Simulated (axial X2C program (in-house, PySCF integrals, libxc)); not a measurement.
**Relativistic diatomic calculation for MtNa⁻**

System: MtNa⁻, single determinant with Ω = 1/2.
Method: HF, two-component X2C with atomic mean-field Coulomb and Gaunt terms, Mt dyall-av2z, Na dyall-av2z (cores contracted) (axial X2C program (in-house, PySCF integrals, libxc)).

## The program's output
```
two-component X2C + atomic mean field  HF
basis functions 217  fitting functions 1179  grid points 480
iter        total energy     max residual
   1     -44011.267837361     3.47e+00
   2     -44011.325949641     2.39e-02
   3     -44011.327393617     7.58e-02
   4     -44011.327967087     3.24e-02
   5     -44011.328181261     4.44e-03
   6     -44011.328315512     1.67e-02
   7     -44011.328373682     9.20e-03
   8     -44011.328426706     1.29e-03
   9     -44011.328464086     6.88e-03
  10     -44011.328517198     9.70e-03
  11     -44011.328582379     7.20e-03
  12     -44011.328642765     1.77e-03
  13     -44011.328679579     2.58e-03
  14     -44011.328694301     2.56e-03
  15     -44011.328700392     9.92e-04
  16     -44011.328706565     1.07e-03
  17     -44011.328714663     2.75e-03
  18     -44011.328728676     3.98e-03
  19     -44011.328749304     3.84e-03
  20     -44011.328772770     1.92e-03
  21     -44011.328794112     8.14e-04
  22     -44011.328806589     2.02e-03
  23     -44011.328810853     1.22e-03
  24     -44011.328813563     1.34e-04
  25     -44011.328814970     6.03e-04
  26     -44011.328815947     7.03e-04
  27     -44011.328816351     3.11e-04
  28     -44011.328816463     1.74e-05
  29     -44011.328816487     7.97e-05
  30     -44011.328816496     5.83e-05
  31     -44011.328816503     1.21e-05
  32     -44011.328816507     2.99e-05
  33     -44011.328816511     4.39e-05
  34     -44011.328816514     1.54e-05
  35     -44011.328816515     1.00e-05
  36     -44011.328816516     1.18e-05
  37     -44011.328816516     4.67e-06
  38     -44011.328816516     3.10e-07
converged
one-electron -59648.62973639  Coulomb 16171.26838405  exact exchange -681.57823266  xc functional 0.00000000  nuclear repulsion 204.07959984  atomic mean-field constant -56.46883135
```

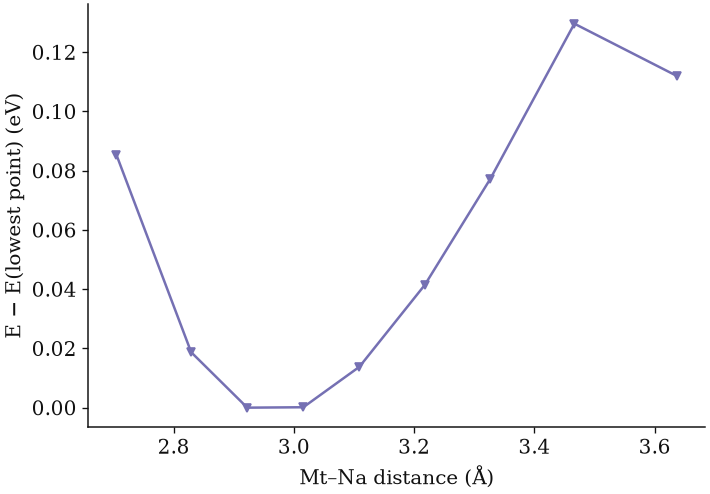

Figure 1. Energy at 9 bond lengths, for one set of occupations held fixed; the line joins the points. A polynomial of degree 6 through 8 points gives rₑ = 2.967 Å, ωₑ = 153.5 cm⁻¹, ωₑxₑ = 1.1 cm⁻¹ and Bₑ = 0.09018 cm⁻¹. The whole curve lies above Mt + Na⁻, so the molecule isn't bound against them at this level.

## Input
```
{"zs": [109, 11], "q": -1, "bas": ["dyall-av2z", "dyall-av2z"], "levels": ["PBE0", "HF", "r2SCAN", "TPSS"], "cc": false, "r0": 2.84, "npts": 10, "nst": 2, "ntry": 6, "opt": {"nrad": 20, "nth": 14}}
```

The line is the task of a batch: nuclear charges, charge, bases, the levels to run, a first guess of the distance and further settings. This report covers HF with spin-orbit coupling. The log is that of the reference distance 3.109 Å.

Launched within a batch (the task file carries these settings):
```bash
python <driver script> task.json out
```

## What the run reported

| quantity | value |
| --- | --- |
| outcome | converged |
| bond length rₑ | 2.967 Å |
| ωₑ | 153.5 cm⁻¹ |
| energy at the minimum | −44011.32939 hartree |
| depth below the fragments | −0.64 eV |
| hardware | 1 thread of Arm Neoverse N1, 16 GiB of memory available, shared host |
| wall time | 44 s |
| peak memory | 0.42 GiB |

## What is odd here

This input holds a deliberate oddity: coarse grid (nrad = 20.0) (nth = 14.0). The program ran to the end. Its numbers are those of the input as typed; this run alone doesn't show how far the oddity moves them. Hartree–Fock lacks correlation, so it usually binds too weakly. To bear in mind: 9 of the 10 points asked for were kept.
